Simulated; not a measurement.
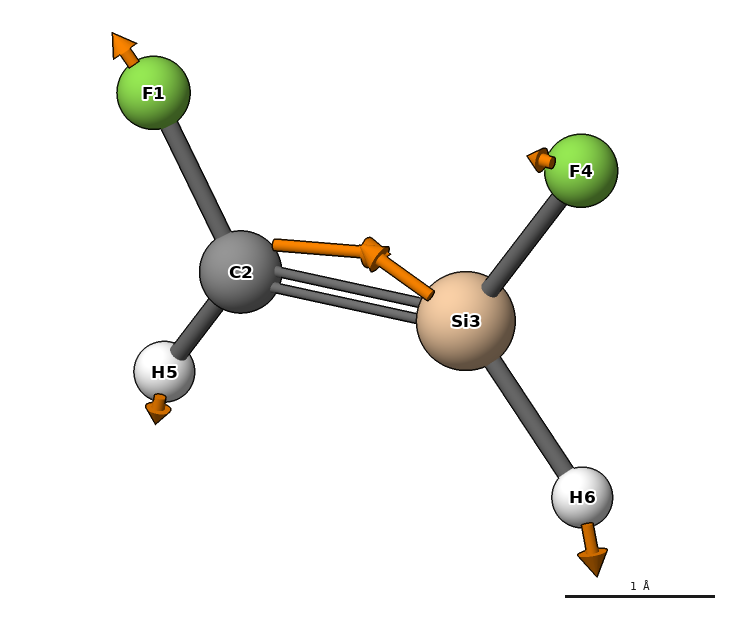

Arrows show the forces on the atoms, 0.4 Å of arrow for 1 eV/Å; forces under a tenth of the largest aren't drawn. Level of theory: RHF-CCSD(T) (frozen core)/def2-TZVPP.

Question: On which atom is the force largest, and how large is it?

Answer: On C2: 2.31 eV/Å.

Question: Along which bond is the force strongest?

Answer: C2–Si3, now 1.780 Å: the forces pull its atoms together, so a first step downhill shortens it.

List the force components in the frame of the picture (x right, y up, z towards the viewer), in eV/Å.

| atom | Fx | Fy | Fz |
| --- | --- | --- | --- |
| F1 | −0.39 | 0.56 | 0.00 |
| C2 | 1.96 | −0.16 | 1.21 |
| Si3 | −1.21 | 0.87 | −0.47 |
| F4 | −0.45 | 0.12 | −0.25 |
| H5 | −0.08 | −0.49 | −0.25 |
| H6 | 0.17 | −0.91 | −0.24 |

Run time: the CCSD(T)/def2-TZVPP run behind this (6 atoms in its input) took 91 s of wall time on 4 threads (processor not recorded). The program was a development build.
